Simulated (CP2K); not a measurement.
# Near-edge X-ray absorption of protonated methanol by TDDFT, part 2 of 3

Aim: the absorption lines of gas-phase protonated methanol (C K and O K edges), atom by atom, and how they depend on functional, basis and the core-level correction.

CP2K 2026.2; core excitations of protonated methanol by linear-response TDDFT with core-valence separation.

So far. Step 2 (Relaxing the start structure): The optimisation converged. Bond lengths (Å): C1–O2 1.530, C–H 1.092, O–H 0.985. Step 4 (GW2X correction, C K edge): Against PBEh(45%) in aug-cc-pVTZ, the leading line moves by +6.20 eV, to 288.98 eV.

### 6. GW2X correction, O K edge

Level of this step: core excitations by linear-response TDDFT with core-valence separation, all-electron GAPW, PBEh(45%), GW2X correction of the core level (CP2K).

Changed: GW2X switched on. The orbitals of the earlier run with this functional and basis are copied in, so most of the SCF is skipped.

File run.inp:

```
&GLOBAL
  PROJECT mol
  RUN_TYPE ENERGY
  PRINT_LEVEL LOW
  PREFERRED_DIAG_LIBRARY SCALAPACK
&END GLOBAL
&FORCE_EVAL
  &DFT
    BASIS_SET_FILE_NAME EMSL_BASIS_SETS
    POTENTIAL_FILE_NAME POTENTIAL
    AUTO_BASIS RI_XAS MEDIUM
    CHARGE 1
    &MGRID
      CUTOFF 300
      REL_CUTOFF 50
      NGRIDS 5
    &END MGRID
    &QS
      METHOD GAPW
    &END QS
    &POISSON
      PERIODIC NONE
      PSOLVER WAVELET
    &END POISSON
    &SCF
      SCF_GUESS RESTART
      EPS_SCF 1.0E-07
      MAX_SCF 60
    &END SCF
    &XC
      &XC_FUNCTIONAL
        &HYB_GGA_XC_PBEH
          _BETA 0.45
        &END HYB_GGA_XC_PBEH
      &END XC_FUNCTIONAL
      &HF
        FRACTION 0.45
        &MEMORY
          MAX_MEMORY 3600
        &END MEMORY
      &END HF
    &END XC
    &XAS_TDP
      &DONOR_STATES
        DEFINE_EXCITED BY_INDEX
        ATOM_LIST 2
        STATE_TYPES 1s
        N_SEARCH 2
        LOCALIZE
      &END DONOR_STATES
      TAMM_DANCOFF T
      N_EXCITED 30
      GRID O 150 200
      &KERNEL
        RI_REGION 3
        &XC_FUNCTIONAL
          &HYB_GGA_XC_PBEH
            _BETA 0.45
          &END HYB_GGA_XC_PBEH
        &END XC_FUNCTIONAL
        &EXACT_EXCHANGE
          FRACTION 0.45
        &END EXACT_EXCHANGE
      &END KERNEL
      &GW2X
      &END GW2X
    &END XAS_TDP
    &LOCALIZE
    &END LOCALIZE
  &END DFT
  &SUBSYS
    &CELL
      ABC 11 11 11
      PERIODIC NONE
    &END CELL
    &TOPOLOGY
      &CENTER_COORDINATES
      &END CENTER_COORDINATES
    &END TOPOLOGY
    &COORD
      C    -0.600517    0.172694   -0.183269
      O     0.870217   -0.206563   -0.000112
      H    -0.979641   -0.554965   -0.904398
      H    -0.568895    1.181478   -0.601361
      H    -1.093091    0.119493    0.791435
      H     1.001485   -1.127841    0.321595
      H     1.370443    0.415705    0.576112
    &END COORD
    &KIND C
      BASIS_SET aug-cc-pVTZ
      POTENTIAL ALL
    &END KIND
    &KIND O
      BASIS_SET aug-cc-pVTZ
      POTENTIAL ALL
    &END KIND
    &KIND H
      BASIS_SET aug-cc-pVTZ
      POTENTIAL ALL
    &END KIND
  &END SUBSYS
&END FORCE_EVAL
```

The run is started by

```sh
OMP_NUM_THREADS=2 cp2k.psmp -i run.inp -o run.out
```

Numbers of over 12 decimals in the logs are rounded to 6 here.

Output:

```text
 [... SCF ...]
 Total energy:                                              -115.945409
 [...]
  # Start of calculations for donor state of type 1s for atom   2 of kind O
    The following localized MO(s) have been associated with the donor state(s)
    based on the overlap with the components of a minimal STO basis:
                                             Spin   MO index     overlap(sum)
                                                1          1          0.99806
[...]
4                        0.000795
      Final GW2X shift for this donor MO (eV):   4.366273
    Calculations done:
    First singlet XAS excitation energy (eV):                537.061986
    Ionization potentials for XPS (GW2X):                    547.497629
  !===========================================================================!
  !     End of TDDFPT driven X-rays absorption spectroscopy calculations      !
  !===========================================================================!
 ENERGY| Total FORCE_EVAL ( QS ) energy [hartree]           -115.391334
```

Run time: 18 s. Hardware: 2 threads of Arm Neoverse V2, shared host; peak memory 2.4 GiB; 32 s of CPU time.

The closing ENERGY line (-115.391 Ha) differs from the SCF total energy (-115.945 Ha); it is printed after the GW2X step and isn't used here.

Against PBEh(45%) in aug-cc-pVTZ, the leading line moves by +4.37 eV, to 538.20 eV.

| atom | GW2X shift (eV) | core ionisation energy (eV) | leading line (eV) | term value (eV) |
| --- | --- | --- | --- | --- |
| O2 | 4.37 | 547.50 | 538.20 | 9.30 |

### 7. Another functional, C K edge

Changed: functional from PBEh(45%) to BHandHLYP.

File run.inp:

```
&GLOBAL
  PROJECT mol
  RUN_TYPE ENERGY
  PRINT_LEVEL LOW
  PREFERRED_DIAG_LIBRARY SCALAPACK
&END GLOBAL
&FORCE_EVAL
  &DFT
    BASIS_SET_FILE_NAME EMSL_BASIS_SETS
    POTENTIAL_FILE_NAME POTENTIAL
    AUTO_BASIS RI_XAS MEDIUM
    CHARGE 1
    &MGRID
      CUTOFF 300
      REL_CUTOFF 50
      NGRIDS 5
    &END MGRID
    &QS
      METHOD GAPW
    &END QS
    &POISSON
      PERIODIC NONE
      PSOLVER WAVELET
    &END POISSON
    &SCF
      SCF_GUESS ATOMIC
      EPS_SCF 1.0E-07
      MAX_SCF 60
    &END SCF
    &XC
      &XC_FUNCTIONAL
        &HYB_GGA_XC_BHANDHLYP
        &END HYB_GGA_XC_BHANDHLYP
      &END XC_FUNCTIONAL
      &HF
        FRACTION 0.5
        &MEMORY
          MAX_MEMORY 3600
        &END MEMORY
      &END HF
    &END XC
    &XAS_TDP
      &DONOR_STATES
        DEFINE_EXCITED BY_INDEX
        ATOM_LIST 1
        STATE_TYPES 1s
        N_SEARCH 2
        LOCALIZE
      &END DONOR_STATES
      TAMM_DANCOFF T
      N_EXCITED 30
      GRID C 150 200
      &KERNEL
        RI_REGION 3
        &XC_FUNCTIONAL
          &HYB_GGA_XC_BHANDHLYP
          &END HYB_GGA_XC_BHANDHLYP
        &END XC_FUNCTIONAL
        &EXACT_EXCHANGE
          FRACTION 0.5
        &END EXACT_EXCHANGE
      &END KERNEL
    &END XAS_TDP
    &LOCALIZE
    &END LOCALIZE
  &END DFT
  &SUBSYS
    &CELL
      ABC 11 11 11
      PERIODIC NONE
    &END CELL
    &TOPOLOGY
      &CENTER_COORDINATES
      &END CENTER_COORDINATES
    &END TOPOLOGY
    &COORD
      C    -0.600517    0.172694   -0.183269
      O     0.870217   -0.206563   -0.000112
      H    -0.979641   -0.554965   -0.904398
      H    -0.568895    1.181478   -0.601361
      H    -1.093091    0.119493    0.791435
      H     1.001485   -1.127841    0.321595
      H     1.370443    0.415705    0.576112
    &END COORD
    &KIND C
      BASIS_SET aug-cc-pVTZ
      POTENTIAL ALL
    &END KIND
    &KIND O
      BASIS_SET aug-cc-pVTZ
      POTENTIAL ALL
    &END KIND
    &KIND H
      BASIS_SET aug-cc-pVTZ
      POTENTIAL ALL
    &END KIND
  &END SUBSYS
&END FORCE_EVAL
```

Output:

```text
 [... SCF ...]
 Total energy:                                              -116.003948
 [...]
  # Start of calculations for donor state of type 1s for atom   1 of kind C
    The following localized MO(s) have been associated with the donor state(s)
    based on the overlap with the components of a minimal STO basis:
                                             Spin   MO index     overlap(sum)
                                                1          2          1.00000
    The next best overlap for spin 1 is 0.00000 for MO with index    1
    Mulliken population analysis retricted to the associated MO(s) yields:
                                                  Spin  MO index     charge
                                                     1         2      1.001
    Calculations done:
    First singlet XAS excitation energy (eV):                284.672151
  !===========================================================================!
  !     End of TDDFPT driven X-rays absorption spectroscopy calculations      !
  !===========================================================================!
 ENERGY| Total FORCE_EVAL ( QS ) energy [hartree]           -116.003948
```

It took 42 s on 2 threads; peak memory 2.2 GiB.

Against PBEh(45%) in aug-cc-pVTZ, the leading line moves by +1.89 eV, to 284.67 eV; the strength of C1's goes from 0.0721 to 0.0767. The next line of C1 over the strength cut lies 3.74 eV higher, against 3.66.

### 8. Another functional, O K edge

Changed: functional from PBEh(45%) to PBEh(60%).

File run.inp:

```
&GLOBAL
  PROJECT mol
  RUN_TYPE ENERGY
  PRINT_LEVEL LOW
  PREFERRED_DIAG_LIBRARY SCALAPACK
&END GLOBAL
&FORCE_EVAL
  &DFT
    BASIS_SET_FILE_NAME EMSL_BASIS_SETS
    POTENTIAL_FILE_NAME POTENTIAL
    AUTO_BASIS RI_XAS MEDIUM
    CHARGE 1
    &MGRID
      CUTOFF 300
      REL_CUTOFF 50
      NGRIDS 5
    &END MGRID
    &QS
      METHOD GAPW
    &END QS
    &POISSON
      PERIODIC NONE
      PSOLVER WAVELET
    &END POISSON
    &SCF
      SCF_GUESS ATOMIC
      EPS_SCF 1.0E-07
      MAX_SCF 60
    &END SCF
    &XC
      &XC_FUNCTIONAL
        &HYB_GGA_XC_PBEH
          _BETA 0.60
        &END HYB_GGA_XC_PBEH
      &END XC_FUNCTIONAL
      &HF
        FRACTION 0.6
        &MEMORY
          MAX_MEMORY 3600
        &END MEMORY
      &END HF
    &END XC
    &XAS_TDP
      &DONOR_STATES
        DEFINE_EXCITED BY_INDEX
        ATOM_LIST 2
        STATE_TYPES 1s
        N_SEARCH 2
        LOCALIZE
      &END DONOR_STATES
      TAMM_DANCOFF T
      N_EXCITED 30
      GRID O 150 200
      &KERNEL
        RI_REGION 3
        &XC_FUNCTIONAL
          &HYB_GGA_XC_PBEH
            _BETA 0.60
          &END HYB_GGA_XC_PBEH
        &END XC_FUNCTIONAL
        &EXACT_EXCHANGE
          FRACTION 0.6
        &END EXACT_EXCHANGE
      &END KERNEL
    &END XAS_TDP
    &LOCALIZE
    &END LOCALIZE
  &END DFT
  &SUBSYS
    &CELL
      ABC 11 11 11
      PERIODIC NONE
    &END CELL
    &TOPOLOGY
      &CENTER_COORDINATES
      &END CENTER_COORDINATES
    &END TOPOLOGY
    &COORD
      C    -0.600517    0.172694   -0.183269
      O     0.870217   -0.206563   -0.000112
      H    -0.979641   -0.554965   -0.904398
      H    -0.568895    1.181478   -0.601361
      H    -1.093091    0.119493    0.791435
      H     1.001485   -1.127841    0.321595
      H     1.370443    0.415705    0.576112
    &END COORD
    &KIND C
      BASIS_SET aug-cc-pVTZ
      POTENTIAL ALL
    &END KIND
    &KIND O
      BASIS_SET aug-cc-pVTZ
      POTENTIAL ALL
    &END KIND
    &KIND H
      BASIS_SET aug-cc-pVTZ
      POTENTIAL ALL
    &END KIND
  &END SUBSYS
&END FORCE_EVAL
```

Output:

```text
 [... SCF ...]
 Total energy:                                              -115.954136
 [...]
  # Start of calculations for donor state of type 1s for atom   2 of kind O
    The following localized MO(s) have been associated with the donor state(s)
    based on the overlap with the components of a minimal STO basis:
                                             Spin   MO index     overlap(sum)
                                                1          1          0.99821
    The next best overlap for spin 1 is 0.00000 for MO with index    1
    Mulliken population analysis retricted to the associated MO(s) yields:
                                                  Spin  MO index     charge
                                                     1         1      0.999
    Calculations done:
    First singlet XAS excitation energy (eV):                538.826546
  !===========================================================================!
  !     End of TDDFPT driven X-rays absorption spectroscopy calculations      !
  !===========================================================================!
 ENERGY| Total FORCE_EVAL ( QS ) energy [hartree]           -115.954136
```

It took 42 s on 2 threads; peak memory 2.2 GiB.

Against PBEh(45%) in aug-cc-pVTZ, the leading line moves by +5.75 eV, to 539.58 eV; the strength of O2's goes from 0.0497 to 0.0575.

### 9. Another basis, C K edge

Changed: basis from aug-cc-pVTZ to aug-pc-1.

File run.inp:

```
&GLOBAL
  PROJECT mol
  RUN_TYPE ENERGY
  PRINT_LEVEL LOW
  PREFERRED_DIAG_LIBRARY SCALAPACK
&END GLOBAL
&FORCE_EVAL
  &DFT
    BASIS_SET_FILE_NAME EMSL_BASIS_SETS
    POTENTIAL_FILE_NAME POTENTIAL
    AUTO_BASIS RI_XAS MEDIUM
    CHARGE 1
    &MGRID
      CUTOFF 300
      REL_CUTOFF 50
      NGRIDS 5
    &END MGRID
    &QS
      METHOD GAPW
    &END QS
    &POISSON
      PERIODIC NONE
      PSOLVER WAVELET
    &END POISSON
    &SCF
      SCF_GUESS ATOMIC
      EPS_SCF 1.0E-07
      MAX_SCF 60
    &END SCF
    &XC
      &XC_FUNCTIONAL
        &HYB_GGA_XC_PBEH
          _BETA 0.45
        &END HYB_GGA_XC_PBEH
      &END XC_FUNCTIONAL
      &HF
        FRACTION 0.45
        &MEMORY
          MAX_MEMORY 3600
        &END MEMORY
      &END HF
    &END XC
    &XAS_TDP
      &DONOR_STATES
        DEFINE_EXCITED BY_INDEX
        ATOM_LIST 1
        STATE_TYPES 1s
        N_SEARCH 2
        LOCALIZE
      &END DONOR_STATES
      TAMM_DANCOFF T
      N_EXCITED 30
      GRID C 150 200
      &KERNEL
        RI_REGION 3
        &XC_FUNCTIONAL
          &HYB_GGA_XC_PBEH
            _BETA 0.45
          &END HYB_GGA_XC_PBEH
        &END XC_FUNCTIONAL
        &EXACT_EXCHANGE
          FRACTION 0.45
        &END EXACT_EXCHANGE
      &END KERNEL
    &END XAS_TDP
    &LOCALIZE
    &END LOCALIZE
  &END DFT
  &SUBSYS
    &CELL
      ABC 11 11 11
      PERIODIC NONE
    &END CELL
    &TOPOLOGY
      &CENTER_COORDINATES
      &END CENTER_COORDINATES
    &END TOPOLOGY
    &COORD
      C    -0.600517    0.172694   -0.183269
      O     0.870217   -0.206563   -0.000112
      H    -0.979641   -0.554965   -0.904398
      H    -0.568895    1.181478   -0.601361
      H    -1.093091    0.119493    0.791435
      H     1.001485   -1.127841    0.321595
      H     1.370443    0.415705    0.576112
    &END COORD
    &KIND C
      BASIS_SET aug-pc-1
      POTENTIAL ALL
    &END KIND
    &KIND O
      BASIS_SET aug-pc-1
      POTENTIAL ALL
    &END KIND
    &KIND H
      BASIS_SET aug-pc-1
      POTENTIAL ALL
    &END KIND
  &END SUBSYS
&END FORCE_EVAL
```

Output:

```text
 [... SCF ...]
 Total energy:                                              -115.877594
 [...]
  # Start of calculations for donor state of type 1s for atom   1 of kind C
    The following localized MO(s) have been associated with the donor state(s)
    based on the overlap with the components of a minimal STO basis:
                                             Spin   MO index     overlap(sum)
                                                1          2          0.99735
    The next best overlap for spin 1 is 0.00000 for MO with index    1
    Mulliken population analysis retricted to the associated MO(s) yields:
                                                  Spin  MO index     charge
                                                     1         2      0.998
    Calculations done:
    First singlet XAS excitation energy (eV):                282.766790
  !===========================================================================!
  !     End of TDDFPT driven X-rays absorption spectroscopy calculations      !
  !===========================================================================!
 ENERGY| Total FORCE_EVAL ( QS ) energy [hartree]           -115.877594
```

Run time: 18 s. Hardware: 2 threads; peak memory 1.1 GiB.

Against PBEh(45%) in aug-cc-pVTZ, the leading line moves by -0.01 eV, to 282.77 eV.

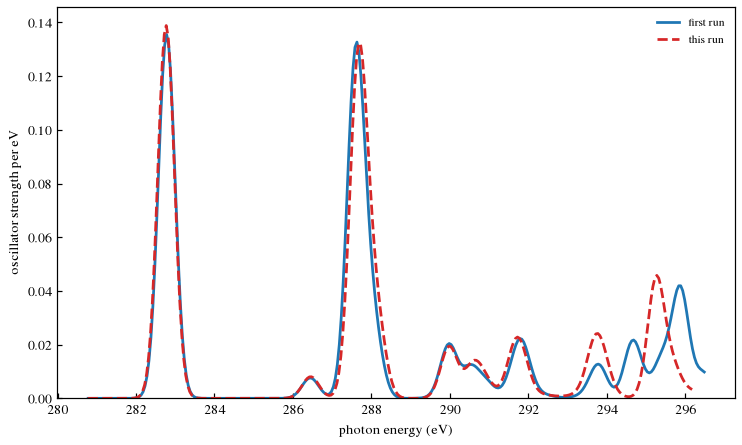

This run beside the first.

### 10. Another basis, O K edge

Changed: basis from aug-cc-pVTZ to aug-cc-pVDZ.

File run.inp:

```
&GLOBAL
  PROJECT mol
  RUN_TYPE ENERGY
  PRINT_LEVEL LOW
  PREFERRED_DIAG_LIBRARY SCALAPACK
&END GLOBAL
&FORCE_EVAL
  &DFT
    BASIS_SET_FILE_NAME EMSL_BASIS_SETS
    POTENTIAL_FILE_NAME POTENTIAL
    AUTO_BASIS RI_XAS MEDIUM
    CHARGE 1
    &MGRID
      CUTOFF 300
      REL_CUTOFF 50
      NGRIDS 5
    &END MGRID
    &QS
      METHOD GAPW
    &END QS
    &POISSON
      PERIODIC NONE
      PSOLVER WAVELET
    &END POISSON
    &SCF
      SCF_GUESS ATOMIC
      EPS_SCF 1.0E-07
      MAX_SCF 60
    &END SCF
    &XC
      &XC_FUNCTIONAL
        &HYB_GGA_XC_PBEH
          _BETA 0.45
        &END HYB_GGA_XC_PBEH
      &END XC_FUNCTIONAL
      &HF
        FRACTION 0.45
        &MEMORY
          MAX_MEMORY 3600
        &END MEMORY
      &END HF
    &END XC
    &XAS_TDP
      &DONOR_STATES
        DEFINE_EXCITED BY_INDEX
        ATOM_LIST 2
        STATE_TYPES 1s
        N_SEARCH 2
        LOCALIZE
      &END DONOR_STATES
      TAMM_DANCOFF T
      N_EXCITED 30
      GRID O 150 200
      &KERNEL
        RI_REGION 3
        &XC_FUNCTIONAL
          &HYB_GGA_XC_PBEH
            _BETA 0.45
          &END HYB_GGA_XC_PBEH
        &END XC_FUNCTIONAL
        &EXACT_EXCHANGE
          FRACTION 0.45
        &END EXACT_EXCHANGE
      &END KERNEL
    &END XAS_TDP
    &LOCALIZE
    &END LOCALIZE
  &END DFT
  &SUBSYS
    &CELL
      ABC 11 11 11
      PERIODIC NONE
    &END CELL
    &TOPOLOGY
      &CENTER_COORDINATES
      &END CENTER_COORDINATES
    &END TOPOLOGY
    &COORD
      C    -0.600517    0.172694   -0.183269
      O     0.870217   -0.206563   -0.000112
      H    -0.979641   -0.554965   -0.904398
      H    -0.568895    1.181478   -0.601361
      H    -1.093091    0.119493    0.791435
      H     1.001485   -1.127841    0.321595
      H     1.370443    0.415705    0.576112
    &END COORD
    &KIND C
      BASIS_SET aug-cc-pVDZ
      POTENTIAL ALL
    &END KIND
    &KIND O
      BASIS_SET aug-cc-pVDZ
      POTENTIAL ALL
    &END KIND
    &KIND H
      BASIS_SET aug-cc-pVDZ
      POTENTIAL ALL
    &END KIND
  &END SUBSYS
&END FORCE_EVAL
```

Output:

```text
 [... SCF ...]
 Total energy:                                              -115.913872
 [...]
  # Start of calculations for donor state of type 1s for atom   2 of kind O
    The following localized MO(s) have been associated with the donor state(s)
    based on the overlap with the components of a minimal STO basis:
                                             Spin   MO index     overlap(sum)
                                                1          1          0.99773
    The next best overlap for spin 1 is 0.00000 for MO with index    1
    Mulliken population analysis retricted to the associated MO(s) yields:
                                                  Spin  MO index     charge
                                                     1         1      0.998
    Calculations done:
    First singlet XAS excitation energy (eV):                532.998278
  !===========================================================================!
  !     End of TDDFPT driven X-rays absorption spectroscopy calculations      !
  !===========================================================================!
 ENERGY| Total FORCE_EVAL ( QS ) energy [hartree]           -115.913872
```

It took 18 s on 2 threads; peak memory 1 GiB.

Against PBEh(45%) in aug-cc-pVTZ, the leading line moves by +0.31 eV, to 534.14 eV.

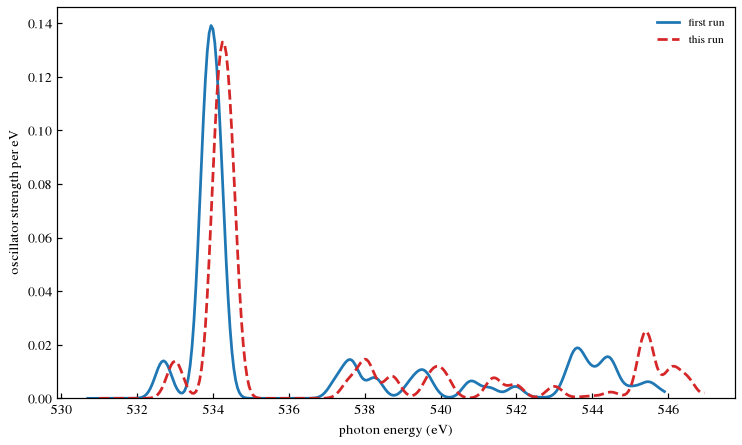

This run beside the first.

(Part 2 of 3 ends here.)

[Banner, clock and machine lines of the logs are left out without a mark of their own.]

[Logs are printed without paths, hosts, clocks, repeated set-up lines and the standing remarks that a program may print on its own settings, such as how far it seeks lower states.]

[Hosts, paths, dates, database ids (printed as entryN), source tags and the programs' standing remarks are cut or masked in the printed files.]
